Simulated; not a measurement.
# Na2YC4: what a guessed cell relaxes into, part 2 of 3

Where does this trial cell of Na2YC4 go when cell and atoms are let free?

DFT PBE, scalar-relativistic, plane waves, PAW. Earlier steps stand in the parts before.

## Step 4: Rough relaxation on the coarse mesh

Input file input.yaml:

```yaml
crystal:
  lattice:
    - [5.94171001, 0.0, 0.0]
    - [0.0, 5.94171001, 0.0]
    - [0.0, 0.0, 3.78696572]
  atoms:
    - { symbol: Na, position: [0.5, 0.0, 0.6769184] }
    - { symbol: Na, position: [0.0, 0.5, 0.6769184] }
    - { symbol: "Y", position: [0.0, 0.0, 0.90385956] }
    - { symbol: C, position: [0.17529831, 0.0, 0.31378349] }
    - { symbol: C, position: [0.82470169, 0.0, 0.31378349] }
    - { symbol: C, position: [0.0, 0.17529831, 0.31378349] }
    - { symbol: C, position: [0.0, 0.82470169, 0.31378349] }
basis:
  ecutwfc: 420
kpoints:
  mp_grid: { grid: [4, 4, 4] }
hamiltonian:
  xc: pbe
scf:
  occupations: { method: gaussian, width: 0.1 }
  lower_state_search: "off"
output:
  forces: true
  stress: true
  eigenvalues: true
relax:
  adjacent_minimum: "off"
  f_tol: 0.04
  max_steps: 70
  cell: { stress_tol: 0.4 }
```

Launch:

```
$ dft run input.yaml --threads 1 --pin off --max-ram 2560MiB --backend cpu --events-out ev --progress --plain --runs-dir out
```

The log of the run:

```text
Warning: RAYON_NUM_THREADS=1 ignored (pool sized by the plan → 1); use --threads N
Engine: dft, x86_64-unknown-linux-gnu
Pseudopotentials: kind: paw
Pseudopotential: Na, paw, valence charge 9, recommended cutoff 420 eV (normal), Na.paw
Pseudopotential: Y, paw, valence charge 11, recommended cutoff 420 eV (normal), Y.paw
Pseudopotential: C, paw, valence charge 4, recommended cutoff 420 eV (normal), C.paw
Functional definition: PBE
  parameter kappa = 0.804
  parameter beta = 0.06672455060314922
  exchange = pbe_x(kappa = kappa, mu = beta*pi^2/3)
  correlation = pbe_c(beta = beta)
Crystal: 7 atoms, lattice volume = 133.695 Å³
Basis set: ecut = 420 eV, 2597 PW (Γ), exchange–correlation on 80×80×54 points (8 copies of the dense FFT grid, shifted against one another)
Bands: 30, of which v1, the nominal top of the filled ones, is band 23 counted from 1 (22 counted from 0)
Symmetry: 8 space group operations
Space group: P4mm (ITA 99), of the structure as read, at distance tolerance 5.1e-5 Å
k-points: 18 of 64 (time reversal used)
Non-local potential: Na, projectors of the file, l = 0: 3, l = 1: 2, l = 2: 1
Non-local potential: Y, projectors of the file, l = 0: 3, l = 1: 2, l = 2: 2, l = 3: 1
Non-local potential: C, projectors of the file, l = 0: 2, l = 1: 2, l = 2: 1
PAW form: soft (Blöchl's): semilocal exchange-correlation on the pseudo side does not see the compensation charge
PAW one-centre angular grid: Na, 110 points (default); XC on 64 Gauss nodes
PAW one-centre angular grid: Y, 590 points (default); XC on 64 Gauss nodes
PAW one-centre angular grid: C, 110 points (default); XC on 64 Gauss nodes
Initial density: superposition of atomic densities (neutral atoms: chi_scale 0, normalization atom), corrected by the library's trained network
Initial wavefunctions: pseudopotential atomic-orbital guess
Functional: x = pbe(κ = 0.804, μ = 0.2195149727645171), c = pbe(β = 0.06672455060314922)
SCF iter   1: F=—  HF=-7811.569534 eV  |F-HF|=—  |Δ(HF+E_count)|=         —  Δρ=1.32e-2  dr2=2.22e-1  ethr=1.77e-3  ⟨swp⟩=6.6  Hψ=2561  notcnv=0
preconditioner: auto → LDOS  [metal: Δε(μ)=0.033 eV  Ē_g=9.076 eV  σ=0.100 eV  W_gap=0.18  n_scr=30 (ndim 8)  ℏωp=14.7 eV  f_vac=0.310  D(μ)=5.75/eV (n_scr^D=46)  β→1.0]
SCF iter   2: F=—  HF=-7811.533595 eV  |F-HF|=—  |Δ(HF+E_count)|=   3.59e-2  Δρ=5.65e-3  dr2=2.84e-2  ethr=4.94e-4  ⟨swp⟩=2.1  Hψ=921  notcnv=0  defer=32
SCF iter   3: F=—  HF=-7811.536031 eV  |F-HF|=—  |Δ(HF+E_count)|=   2.44e-3  Δρ=1.85e-3  dr2=4.94e-3  ethr=6.32e-5  ⟨swp⟩=2.4  Hψ=858  notcnv=0  defer=32
SCF iter   4: F=—  HF=-7811.536356 eV  |F-HF|=—  |Δ(HF+E_count)|=   3.24e-4  Δρ=9.45e-4  dr2=1.55e-3  ethr=1.10e-5  ⟨swp⟩=2.3  Hψ=883  notcnv=0  defer=32
SCF iter   5: F=—  HF=-7811.536049 eV  |F-HF|=—  |Δ(HF+E_count)|=   3.07e-4  Δρ=2.45e-4  dr2=8.59e-5  ethr=3.45e-6  ⟨swp⟩=2.0  Hψ=743  notcnv=0  defer=32
SCF iter   6: F=—  HF=-7811.536221 eV  |F-HF|=—  |Δ(HF+E_count)|=   1.72e-4  Δρ=7.15e-5  dr2=6.27e-6  ethr=1.91e-7  ⟨swp⟩=2.0  Hψ=815  notcnv=0  defer=32
SCF iter   7: F=—  HF=-7811.536226 eV  |F-HF|=—  |Δ(HF+E_count)|=   5.35e-6  Δρ=1.54e-5  dr2=2.10e-7  ethr=1.39e-8  ⟨swp⟩=2.0  Hψ=790  notcnv=0  defer=32
SCF iter   8: F=-7811.536227 eV  HF=-7811.536227 eV  |F-HF|=2.09e-9  |Δ(HF+E_count)|=   4.71e-7  Δρ=4.19e-6  dr2=2.85e-8  ethr=2.22e-10  ⟨swp⟩=10.6  Hψ=2428  notcnv=0
SCF 1 converged in 8 iterations: F = -7811.536227 eV  dr2 = 2.85e-8
relax step   1: F+E_penalty+E_count = -7811.53622654 eV  Δ(F+E_penalty+E_count) = +0.000e0 eV  max|allowed force component| = 2.689e1 eV/Å  Δτ_max = 0.0000 Å  P = +35.146 GPa  Ω = 133.695 Å³  (8 SCF iters, dr2 threshold 1.00e-7 eV, accepted)
Crystal: 7 atoms, lattice volume = 143.701 Å³
Basis set: ecut = 420 eV, 2809 PW (Γ), exchange–correlation on 80×80×54 points (8 copies of the dense FFT grid, shifted against one another)
Initial density: handed on by an earlier stage of this run
Initial wavefunctions: those handed on with the density
SCF iter   1: F=—  HF=-7817.177319 eV  |F-HF|=—  |Δ(HF+E_count)|=         —  Δρ=2.51e-2  dr2=1.51e0  ethr=3.10e-3  ⟨swp⟩=5.5  Hψ=1991  notcnv=0
preconditioner: auto → LDOS  [metal: Δε(μ)=0.089 eV  Ē_g=8.511 eV  σ=0.100 eV  W_gap=0.46  n_scr=30 (ndim 8)  ℏωp=14.2 eV  f_vac=0.321  D(μ)=2.95/eV (n_scr^D=18)  β→1.0]
SCF iter   2: F=—  HF=-7816.801544 eV  |F-HF|=—  |Δ(HF+E_count)|=   3.76e-1  Δρ=1.40e-2  dr2=3.05e-1  ethr=3.10e-3  ⟨swp⟩=2.7  Hψ=1029  notcnv=0  defer=34
SCF iter   3: F=—  HF=-7816.749923 eV  |F-HF|=—  |Δ(HF+E_count)|=   5.16e-2  Δρ=3.93e-3  dr2=2.98e-2  ethr=6.77e-4  ⟨swp⟩=2.4  Hψ=863  notcnv=0  defer=34
SCF iter   4: F=—  HF=-7816.742255 eV  |F-HF|=—  |Δ(HF+E_count)|=   7.67e-3  Δρ=7.89e-4  dr2=7.71e-4  ethr=6.63e-5  ⟨swp⟩=2.0  Hψ=812  notcnv=0  defer=34
SCF iter   5: F=—  HF=-7816.742861 eV  |F-HF|=—  |Δ(HF+E_count)|=   6.06e-4  Δρ=2.11e-4  dr2=4.05e-5  ethr=1.71e-6  ⟨swp⟩=3.0  Hψ=877  notcnv=0  defer=34
SCF iter   6: F=—  HF=-7816.743097 eV  |F-HF|=—  |Δ(HF+E_count)|=   2.36e-4  Δρ=4.16e-5  dr2=2.03e-6  ethr=8.99e-8  ⟨swp⟩=2.0  Hψ=936  notcnv=0  defer=34
SCF iter   7: F=-7816.743097 eV  HF=-7816.743097 eV  |F-HF|=7.19e-8  |Δ(HF+E_count)|=   7.23e-7  Δρ=9.75e-6  dr2=1.04e-7  ethr=1.56e-9  ⟨swp⟩=11.6  Hψ=2658  notcnv=0
SCF 2 converged in 7 iterations: F = -7816.743097 eV  dr2 = 1.04e-7
relax step   2: F+E_penalty+E_count = -7816.74309738 eV  Δ(F+E_penalty+E_count) = -5.207e0 eV  max|allowed force component| = 9.067e0 eV/Å  Δτ_max = 0.1345 Å  P = +16.933 GPa  Ω = 143.701 Å³  energy of the carried Pulay correction = -9.129e-3 eV  (7 SCF iters, dr2 threshold 7.00e-7 eV, accepted)
Crystal: 7 atoms, lattice volume = 158.519 Å³
Basis set: ecut = 420 eV, 3105 PW (Γ), exchange–correlation on 80×80×54 points (8 copies of the dense FFT grid, shifted against one another)
iter 1 solved again at ethr=1.59e-3 eV; its pass at ethr=3.10e-3 eV (dr2=7.14e-1 eV) is discarded
SCF iter   1: F=—  HF=-7818.483188 eV  |F-HF|=—  |Δ(HF+E_count)|=         —  Δρ=1.38e-2  dr2=7.14e-1  ethr=1.59e-3  ⟨swp⟩=1.0  Hψ=2650  notcnv=0
preconditioner: auto → LDOS  [metal: Δε(μ)=0.017 eV  Ē_g=8.000 eV  σ=0.100 eV  W_gap=0.09  n_scr=30 (ndim 8)  ℏωp=13.4 eV  f_vac=0.331  D(μ)=3.50/eV (n_scr^D=18)  β→1.0]
SCF iter   2: F=—  HF=-7818.309610 eV  |F-HF|=—  |Δ(HF+E_count)|=   1.74e-1  Δρ=6.59e-3  dr2=6.31e-2  ethr=1.59e-3  ⟨swp⟩=2.3  Hψ=851  notcnv=0
SCF iter   3: F=—  HF=-7818.312552 eV  |F-HF|=—  |Δ(HF+E_count)|=   2.94e-3  Δρ=2.41e-3  dr2=1.51e-2  ethr=1.40e-4  ⟨swp⟩=2.0  Hψ=1001  notcnv=0  defer=27
SCF iter   4: F=—  HF=-7818.309395 eV  |F-HF|=—  |Δ(HF+E_count)|=   3.16e-3  Δρ=7.03e-4  dr2=1.65e-3  ethr=3.35e-5  ⟨swp⟩=2.0  Hψ=801  notcnv=0  defer=27
SCF iter   5: F=—  HF=-7818.309181 eV  |F-HF|=—  |Δ(HF+E_count)|=   2.14e-4  Δρ=1.90e-4  dr2=1.14e-4  ethr=3.66e-6  ⟨swp⟩=2.0  Hψ=636  notcnv=0  defer=27
SCF iter   6: F=—  HF=-7818.309550 eV  |F-HF|=—  |Δ(HF+E_count)|=   3.69e-4  Δρ=3.80e-5  dr2=2.75e-6  ethr=2.52e-7  ⟨swp⟩=2.1  Hψ=751  notcnv=0  defer=27
SCF iter   7: F=-7818.309552 eV  HF=-7818.309552 eV  |F-HF|=4.99e-8  |Δ(HF+E_count)|=   1.60e-6  Δρ=1.00e-5  dr2=1.30e-7  ethr=1.56e-9  ⟨swp⟩=10.2  Hψ=2597  notcnv=0
SCF 3 converged in 7 iterations: F = -7818.309552 eV  dr2 = 1.30e-7
relax step   3: F+E_penalty+E_count = -7818.30955178 eV  Δ(F+E_penalty+E_count) = -1.566e0 eV  max|allowed force component| = 3.705e0 eV/Å  Δτ_max = 0.0424 Å  P = +7.078 GPa  Ω = 158.519 Å³  energy of the carried Pulay correction = -2.150e-2 eV  (7 SCF iters, dr2 threshold 7.00e-7 eV, accepted)
[... from here on, the SCF cycles and remarks between the steps are left out ...]
relax step   4: F+E_penalty+E_count = -7818.95889435 eV  Δ(F+E_penalty+E_count) = -6.493e-1 eV  max|allowed force component| = 1.196e0 eV/Å  Δτ_max = 0.1193 Å  P = +2.337 GPa  Ω = 178.080 Å³  energy of the carried Pulay correction = -3.606e-2 eV  (7 SCF iters, dr2 threshold 7.00e-7 eV, accepted)
relax step   5: F+E_penalty+E_count = -7819.25465196 eV  Δ(F+E_penalty+E_count) = -2.958e-1 eV  max|allowed force component| = 2.988e-1 eV/Å  Δτ_max = 0.1950 Å  P = +0.319 GPa  Ω = 195.132 Å³  energy of the carried Pulay correction = -4.737e-2 eV  (7 SCF iters, dr2 threshold 7.00e-7 eV, accepted)
relax step   6: F+E_penalty+E_count = -7819.39433732 eV  Δ(F+E_penalty+E_count) = -1.397e-1 eV  max|allowed force component| = 1.572e-1 eV/Å  Δτ_max = 0.1903 Å  P = +0.661 GPa  Ω = 195.911 Å³  energy of the carried Pulay correction = -4.786e-2 eV  (6 SCF iters, dr2 threshold 7.00e-7 eV, accepted)
relax step   7: F+E_penalty+E_count = -7819.47282505 eV  Δ(F+E_penalty+E_count) = -7.849e-2 eV  max|allowed force component| = 1.571e-1 eV/Å  Δτ_max = 0.1951 Å  P = -0.286 GPa  Ω = 206.289 Å³  energy of the carried Pulay correction = -5.417e-2 eV  (7 SCF iters, dr2 threshold 7.00e-7 eV, accepted)
relax step   8: F+E_penalty+E_count = -7819.50134909 eV  Δ(F+E_penalty+E_count) = -2.852e-2 eV  max|allowed force component| = 7.432e-2 eV/Å  Δτ_max = 0.1722 Å  P = +0.090 GPa  Ω = 204.727 Å³  energy of the carried Pulay correction = -5.325e-2 eV  (6 SCF iters, dr2 threshold 7.00e-7 eV, accepted)
relax step   9: F+E_penalty+E_count = -7819.50230403 eV  Δ(F+E_penalty+E_count) = -9.549e-4 eV  max|allowed force component| = 1.797e-2 eV/Å  Δτ_max = 0.0318 Å  P = +0.027 GPa  Ω = 205.598 Å³  energy of the carried Pulay correction = -5.376e-2 eV  (6 SCF iters, dr2 threshold 3.45e-7 eV, accepted)
relax step  10: F+E_penalty+E_count = -7819.84522528 eV  Δ(F+E_penalty+E_count) = -3.429e-1 eV  max|allowed force component| = 1.811e-2 eV/Å  Δτ_max = 0.0000 Å  P = +1.645 GPa  Ω = 205.598 Å³  stress off target by 1.92e0 GPa  SCF on the basis re-selected at this cell (its energy is not comparable with the rows above)  (8 SCF iters)
relax step  11: F+E_penalty+E_count = -7819.89523859 eV  Δ(F+E_penalty+E_count) = -5.001e-2 eV  max|allowed force component| = 1.921e-1 eV/Å  Δτ_max = 0.0147 Å  P = -0.072 GPa  Ω = 217.111 Å³  energy of the carried Pulay correction = -8.254e-3 eV  (7 SCF iters, dr2 threshold 7.00e-7 eV, accepted)
relax step  12: F+E_penalty+E_count = -7819.89534273 eV  Δ(F+E_penalty+E_count) = -1.041e-4 eV  max|allowed force component| = 5.364e-3 eV/Å  Δτ_max = 0.0063 Å  P = -0.054 GPa  Ω = 218.929 Å³  energy of the carried Pulay correction = -9.845e-3 eV  (5 SCF iters, dr2 threshold 7.00e-7 eV, accepted)
iter 1 solved again at ethr=1.07e-6 eV; its pass at ethr=3.10e-3 eV (dr2=4.80e-4 eV) is discarded
SCF iter   1: F=—  HF=-7819.895137 eV  |F-HF|=—  |Δ(HF+E_count)|=         —  Δρ=3.71e-4  dr2=3.38e-4  ethr=1.07e-6  ⟨swp⟩=2.9  Hψ=3696  notcnv=0
preconditioner: auto → LDOS  [metal: Δε(μ)=0.115 eV  Ē_g=6.813 eV  σ=0.100 eV  W_gap=0.45  n_scr=38 (ndim 8)  ℏωp=10.9 eV  f_vac=0.410  D(μ)=4.69/eV (n_scr^D=30)  β→1.0]
SCF iter   2: F=—  HF=-7819.905311 eV  |F-HF|=—  |Δ(HF+E_count)|=   1.02e-2  Δρ=1.66e-4  dr2=3.12e-4  ethr=7.50e-7  ⟨swp⟩=2.9  Hψ=884  notcnv=0
SCF iter   3: F=—  HF=-7819.904701 eV  |F-HF|=—  |Δ(HF+E_count)|=   6.10e-4  Δρ=9.16e-5  dr2=7.81e-5  ethr=6.94e-7  ⟨swp⟩=2.0  Hψ=607  notcnv=0
SCF iter   4: F=—  HF=-7819.905109 eV  |F-HF|=—  |Δ(HF+E_count)|=   4.07e-4  Δρ=3.81e-5  dr2=1.35e-5  ethr=1.73e-7  ⟨swp⟩=2.0  Hψ=647  notcnv=0
SCF iter   5: F=—  HF=-7819.905256 eV  |F-HF|=—  |Δ(HF+E_count)|=   1.47e-4  Δρ=1.41e-5  dr2=9.72e-7  ethr=2.99e-8  ⟨swp⟩=2.1  Hψ=648  notcnv=0
SCF iter   6: F=—  HF=-7819.905331 eV  |F-HF|=—  |Δ(HF+E_count)|=   7.56e-5  Δρ=5.84e-6  dr2=2.22e-7  ethr=2.16e-9  ⟨swp⟩=2.9  Hψ=942  notcnv=0
SCF iter   7: F=—  HF=-7819.905332 eV  |F-HF|=—  |Δ(HF+E_count)|=   3.02e-7  Δρ=2.80e-6  dr2=4.19e-8  ethr=4.93e-10  ⟨swp⟩=2.0  Hψ=609  notcnv=0
SCF iter   8: F=-7819.905332 eV  HF=-7819.905332 eV  |F-HF|=2.51e-9  |Δ(HF+E_count)|=   8.89e-8  Δρ=8.43e-7  dr2=1.89e-9  ethr=9.96e-12  ⟨swp⟩=5.1  Hψ=2156  notcnv=0
SCF 13 converged in 8 iterations: F = -7819.905332 eV  dr2 = 1.89e-9
relax step  13: F+E_penalty+E_count = -7819.90533170 eV  Δ(F+E_penalty+E_count) = -9.989e-3 eV  max|allowed force component| = 8.463e-3 eV/Å  Δτ_max = 0.0000 Å  P = -0.049 GPa  Ω = 218.929 Å³  stress off target by 6.86e-2 GPa  SCF on the basis re-selected at this cell (its energy is not comparable with the rows above)  (8 SCF iters)
basis re-selected at this cell: Δ(F+E_penalty+E_count) = -9.989e-3 eV, ΔP = +0.005 GPa vs the last step (what re-selecting the basis moved, of the pressure what is left beyond the Pulay correction that the steps carried, after the strain that the cell walked since its last selection, with what the two solves' SCF thresholds leave and, on support functions, any second-order correction that the steps lacked; it is no measure of the basis error at this ecutwfc). This SCF's stress stands 6.86e-2 GPa from its target on what of the cell is left free (relax.cell.stress_tol is 4.00e-1 GPa) and its largest allowed force component is 8.46e-3 eV/Å (relax.f_tol is 4.00e-2 eV/Å): within both
SCF converged after 8 iterations
Free energy (F): -7819.905332 eV
Harris-Foulkes:  -7819.905332 eV  (|F-HF|=2.51e-9)
Internal energy: -7819.881819 eV  (E = F + TS)
E sigma→0 (E₀):  -7819.893575 eV
Entropy (-TS):   -0.023513 eV (-3.359 meV/atom)
Fermi energy:    1.749965 eV
--- Per-component energies (eV) ---
  E_band       = -746.352241
  E_kinetic    = 898.091504
  E_local      = -6094.174880  (includes V_loc(G=0)·N_el)
  E_nonlocal   = 387.986080
  E_hartree    = 2376.571637
  E_xc         = -441.692230
  E_vxc        = -534.773507  (∫ρ·V_xc dr)
  E_paw        = -3746.372350  (= ΣΔE_a)
  E_vpaw       = -156.623556  (= ΣTr[D̂ρ^β])
  E_aug_tail   = -0.000035  (compensation charges beyond the density's cutoff)
  E_ewald      = -1200.291544
  E_smearing   = -0.023513  (= −TS)
  E_closure    = -0.000000  (closes the sum)
  Σ components = -7819.905332   (vs F -7819.905332, Δ=0.00e0)
--- Forces (eV/Å), atoms counted from 1 ---
  atom   1  Na     0.00000000     0.00000000     0.00007628
  atom   2  Na     0.00000000     0.00000000     0.00007628
  atom   3  Y     -0.00000000    -0.00000000    -0.00001985
  atom   4  C      0.00846329     0.00000000    -0.00003336
  atom   5  C     -0.00846329    -0.00000000    -0.00003336
  atom   6  C      0.00000000     0.00846329    -0.00003336
  atom   7  C     -0.00000000    -0.00846329    -0.00003336
  max |Σ_I F_I| component: 7.13e-7 eV/Å
--- Stress (GPa, compression-positive) ---
       -0.068606      -0.000000      -0.000000
       -0.000000      -0.068606       0.000000
       -0.000000       0.000000      -0.008825
  P = ⅓ Tr σ = -0.0487 GPa (-0.487 kbar)
--- Band table (eV; the first three rows and the last of 18) ---
  k-point 0: bands = ["-50.2022", "-50.2022", "-40.5690", "-22.1923", "-22.1923", "-22.1771", "-22.1769", "-22.0194", "-22.0194", "-20.7295", "-20.7295", "-20.5964", "-15.2331", "-7.9141", "-7.9141", "-2.9734", "-2.7259", "-1.8543", "-1.8023", "-0.0462", "-0.0462", "1.7448", "1.7448", "2.8513", "4.5230", "4.8079", "4.9025", "4.9025", "5.2166", "5.7152"]
  k-point 1: bands = ["-50.2022", "-50.2021", "-40.5670", "-22.1922", "-22.1922", "-22.1783", "-22.1782", "-22.0191", "-22.0191", "-20.8161", "-20.7226", "-20.7226", "-14.6627", "-8.0845", "-8.0845", "-2.9331", "-2.9144", "-2.5187", "-1.6828", "0.6489", "0.6489", "1.8642", "1.8642", "2.7519", "3.3434", "4.4676", "4.7952", "5.3389", "5.3389", "5.7684"]
  k-point 2: bands = ["-50.2021", "-50.2021", "-40.5650", "-22.1921", "-22.1921", "-22.1796", "-22.1794", "-22.0188", "-22.0188", "-21.0098", "-20.7157", "-20.7157", "-14.0688", "-8.2421", "-8.2421", "-3.9327", "-2.8532", "-2.3154", "-1.4788", "1.5205", "1.5205", "1.9713", "1.9713", "2.3477", "2.5415", "4.1514", "5.0841", "6.1423", "6.1423", "6.2810"]
  k-point 17: bands = ["-50.2021", "-50.2021", "-40.5650", "-22.1925", "-22.1918", "-22.1796", "-22.1796", "-22.0214", "-22.0179", "-21.0077", "-20.7157", "-20.7157", "-14.0636", "-8.2740", "-8.2740", "-3.9215", "-2.8631", "-2.0507", "-1.1977", "1.3159", "1.3159", "1.4617", "1.4617", "2.9784", "3.2901", "3.7762", "5.0629", "5.0629", "5.3137", "6.0670"]
--- Relaxed structure (11 steps of the walk, 11 accepted, 2 SCFs on fresh bases) ---
  F+E_penalty+E_count = -7819.90533170 eV   max|allowed force component| = 8.463e-3 eV/Å   (the final SCF, on the basis selected at the relaxed cell)
  cell:  # Å, volume = 218.9289 Å³
    - [7.005979491719123, 6.993542202781083e-33, 2.938799865946112e-16]
    - [-1.958191816778703e-33, 7.005979491719123, -4.9234537107578825e-33]
    - [1.8730524262456422e-16, -3.137977180856542e-33, 4.460313870395968]
  atoms:
    - { symbol: Na, position: [0.5, -4.170813436000376e-20, 0.43037111274443834] }
    - { symbol: Na, position: [-3.075433871126003e-17, 0.5, 0.43037111274443834] }
    - { symbol: Y, position: [3.064418278579435e-18, -4.1708134360003833e-20, 0.9304171402499977] }
    - { symbol: C, position: [0.15222043897110227, -4.1708134360004116e-20, 0.4304177385652814] }
    - { symbol: C, position: [0.8477795610288977, -4.170813436000403e-20, 0.4304177385652814] }
    - { symbol: C, position: [1.4218671895633444e-17, 0.15222043897110227, 0.4304177385652814] }
    - { symbol: C, position: [1.4218671895633444e-17, 0.8477795610288977, 0.4304177385652814] }
```

It took 79 s on 1 thread of AMD EPYC 7B13 (Zen 3), shared host; peak memory 0.5 GiB.

The steps of the relaxation:

```
step  E - E(step 1) (eV/cell)  largest force component (eV/Å)  pressure (GPa)  volume (Å³)
   1                   0.0000                         26.8930           35.15       133.69
   2                  -5.2069                          9.0671           16.93       143.70
   3                  -6.7733                          3.7051            7.08       158.52
   4                  -7.4227                          1.1963            2.34       178.08
   5                  -7.7184                          0.2988            0.32       195.13
   6                  -7.8581                          0.1572            0.66       195.91
   7                  -7.9366                          0.1571           -0.29       206.29
   8                  -7.9651                          0.0743            0.09       204.73
   9                  -7.9661                          0.0180            0.03       205.60
  10                  -8.3090                          0.0181            1.64       205.60
  11                  -8.3590                          0.1921           -0.07       217.11
  12                  -8.3591                          0.0054           -0.05       218.93
  13                  -8.3691                          0.0085           -0.05       218.93
```

Step 1 is the start. Steps 10, 13 each repeat the geometry before them on a plane-wave basis chosen anew, so the energy can jump there without any move.

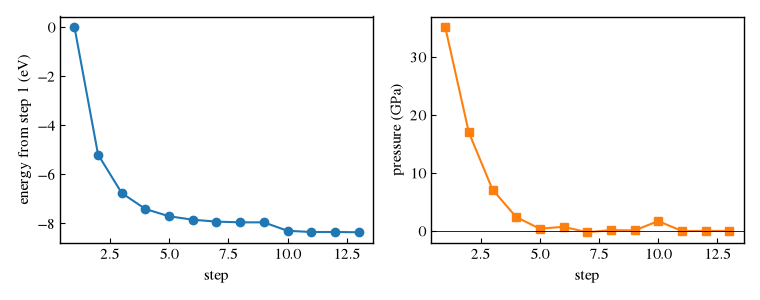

Energy and pressure along the relaxation.

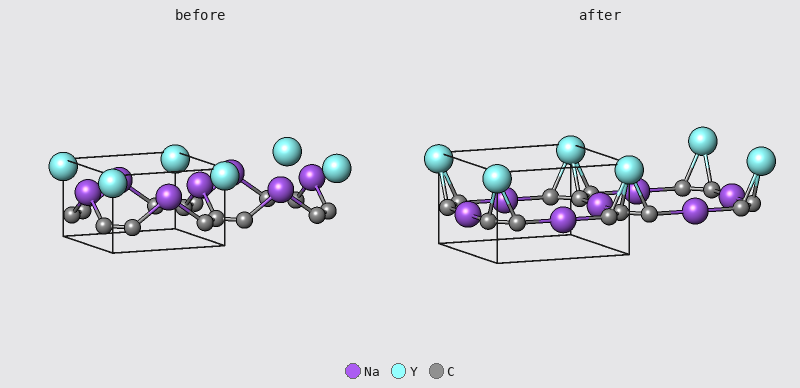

Before and after, at one scale.

|  | before | after | change |
| --- | --- | --- | --- |
| a (Å) | 5.942 | 7.006 | +17.9 % |
| b (Å) | 5.942 | 7.006 | +17.9 % |
| c (Å) | 3.787 | 4.460 | +17.8 % |
| volume (Å³/atom) | 19.10 | 31.28 | +63.8 % |
| shortest distance (Å) | 1.473 | 1.508 | +2.4 % |
| space group (0.01 Å) | P4mm | P4/mmm | changed |

(Continued in part 3 of 3.)
